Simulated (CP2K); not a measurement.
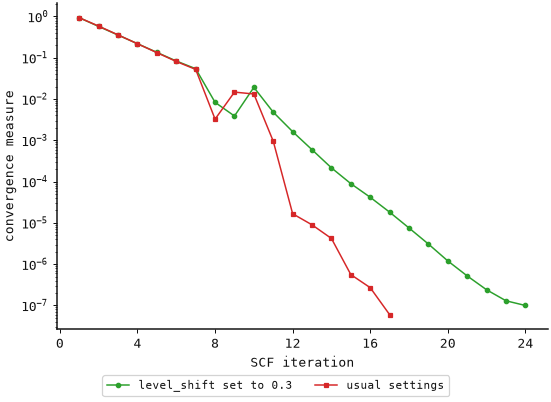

Two SCF runs that differ in one setting.
System: C3H5ClSi (SMILES CC#C[SiH2]Cl).
Method: RHF PDG (CP2K).

> How did each SCF end?

“usual settings” converged in 17 iterations. “level_shift set to 0.3” converged in 24 iterations. A level shift pushes the empty orbitals up, which shortens each step: safer, but slower. Both end at the same energy within 1 meV.

Run times: of two timed runs behind this (inputs of 10 atoms), the shorter took 0.88 s of wall time and the longer 0.97 s, on one thread of Intel Xeon 6975P-C (Granite Rapids). The hosts were shared, so the times are rough.
